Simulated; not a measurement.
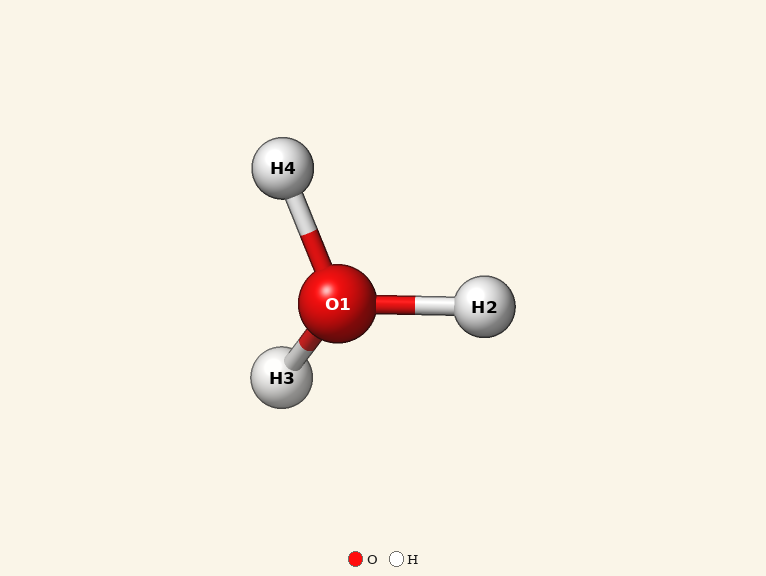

The atoms are numbered. Charge +1, singlet. Computed geometry: PBE0-D4/def2-TZVP optimisation. No frequency run is at hand to confirm it as a minimum.

Which atoms are bonded, and how long are the bonds?

| bond | length (Å) |
| --- | --- |
| O1–H2 | 0.978 |
| O1–H3 | 0.978 |
| O1–H4 | 0.978 |

Timing: the PBE0-D4/def2-TZVP relaxation behind this (4 atoms in its input) took 1.3 s of wall time on 2 threads of Arm Neoverse V1. The host was shared with other jobs. The program was a development build.
